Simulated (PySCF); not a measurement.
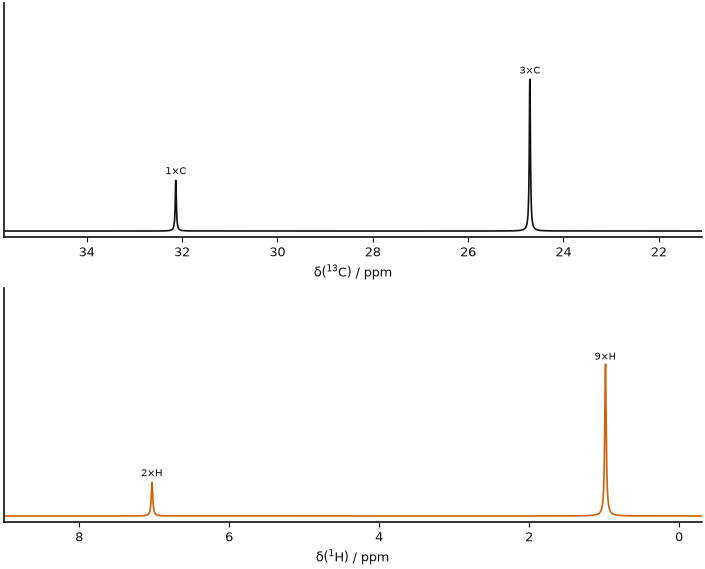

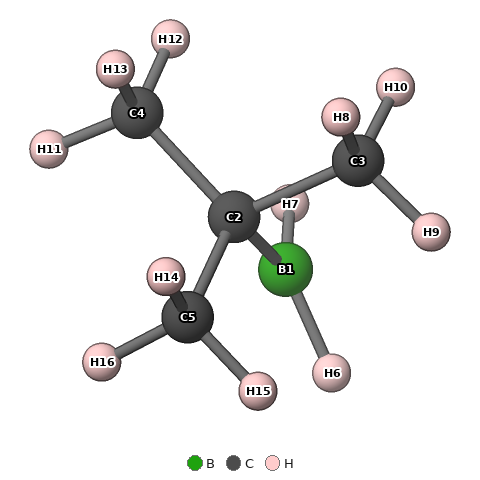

Spectrum and numbered structure of C₄H₁₁B, SMILES BC(C)(C)C. GIAO shifts, PBE0/pcSseg-1 (IEF-PCM cyclohexane) with PySCF 2.14.0, at a PBE0-D3(BJ)/def2-SVP geometry (no frequency check), against TMS for ¹³C and TMS for ¹H computed at the same level. fully decoupled, line heights follow the number of nuclei, widths are arbitrary (no quadrupolar broadening); values of one conformer, averaged over nuclei that symmetry or rotation about single bonds exchange, these motions taken as fast.

Q: Which atoms give which ¹³C line?

A:
| δ (ppm) | nuclei | atoms |
| --- | --- | --- |
| 32.1 | 1 | C2 |
| 24.7 | 3 | C3, C4, C5 |

Q: Assign the ¹H signals to the numbered atoms.

A:
| δ (ppm) | nuclei | atoms |
| --- | --- | --- |
| 7.03 | 2 | H6, H7 |
| 0.98 | 9 | H8, H9, H10, H11, H12, H13, H14, H15, H16 |

Timing: the PBE0/pcSseg-1 NMR shielding run behind this (16 atoms in its input) took 10 s (wall time) on one thread of Intel Xeon Platinum 8581C, with a peak memory of 0.79 GiB. The host was shared with other jobs.
